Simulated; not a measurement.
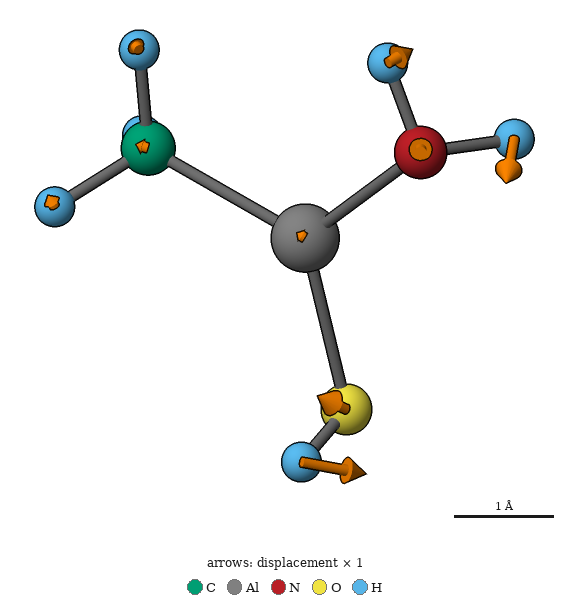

This is a relaxation of CH₆AlNO. The starting structure is drawn; orange arrows show the displacements, at their true length. The two geometries are superimposed by the best rigid fit.

The picture is a ball-and-stick view, seen at a tilt.

The run was meant to prepare an end point of a later path (inversion) calculation, from a guessed geometry; whether the relaxed structure still is that end point isn't judged here.

Theory: RKS r2SCAN-D4/6-31G.

Input file:
```yaml
crystal:
  periodic: [false, false, false]
  atoms:
    - { symbol: C, position_ang: [-1.1379, 0.9796, -0.0504] }
    - { symbol: Al, position_ang: [0.4721, -0.0723, -0.1203] }
    - { symbol: "N", position_ang: [0.4437, -1.8419, 0.5755] }
    - { symbol: O, position_ang: [2.0799, 0.6363, -0.8581] }
    - { symbol: H, position_ang: [-1.482, 1.2905, -1.113] }
    - { symbol: H, position_ang: [-1.0015, 1.9624, 0.5247] }
    - { symbol: H, position_ang: [-1.9715, 0.4399, 0.4183] }
    - { symbol: H, position_ang: [-0.4338, -1.9907, 0.9871] }
    - { symbol: H, position_ang: [1.1568, -1.8331, 1.4272] }
    - { symbol: H, position_ang: [1.9571, 0.378, -1.788] }
basis:
  gaussian: { orbitals: "6-31G" }
hamiltonian:
  xc: r2scan
  dispersion: d4
relax:
  f_tol: 0.015
  max_steps: 40
```

Run as
```bash
dft run input.yaml --threads 1 --pin off --max-ram 2048MiB --backend cpu --events-out ev --progress --plain --runs-dir out
```

Atoms of which element are displaced furthest, and by how much?

Hydrogen: up to 0.76 Å, against 0.45 Å for oxygen.

Describe the change and its energy.

Over 17 accepted moves (19 points after the start) the energy falls by 138.9 kJ/mol. The largest force component goes from 3.6 to 0.0028 eV/Å. The line search rejected the trial steps at points 9, 11 of the run, counted from 0. The largest moves after the best rigid fit, 0.76 Å, are those of H9 and H10. Largest moves by element: H 0.76 Å, O 0.45 Å, N 0.31 Å, C 0.14 Å, Al 0.11 Å. Some distances before and after: Al2–O4 1.906 → 1.710 Å, Al2–N3 1.902 → 1.796 Å, N3–H9 1.111 → 1.012 Å, C1–H5 1.159 → 1.098 Å. Bond angles that change, for instance: Al2–O4–H10 99.5° → 150.5°, Al2–N3–H9 105.3° → 125.4°, Al2–N3–H8 107.9° → 123.4°. Among other motions, groups turn about Al2–O4 by about 90°.

Time and hardware: the r2SCAN-D4/6-31G relaxation behind this (10 atoms in its input) took 83 s (wall time) on one thread (processor not recorded). The program was a development build.
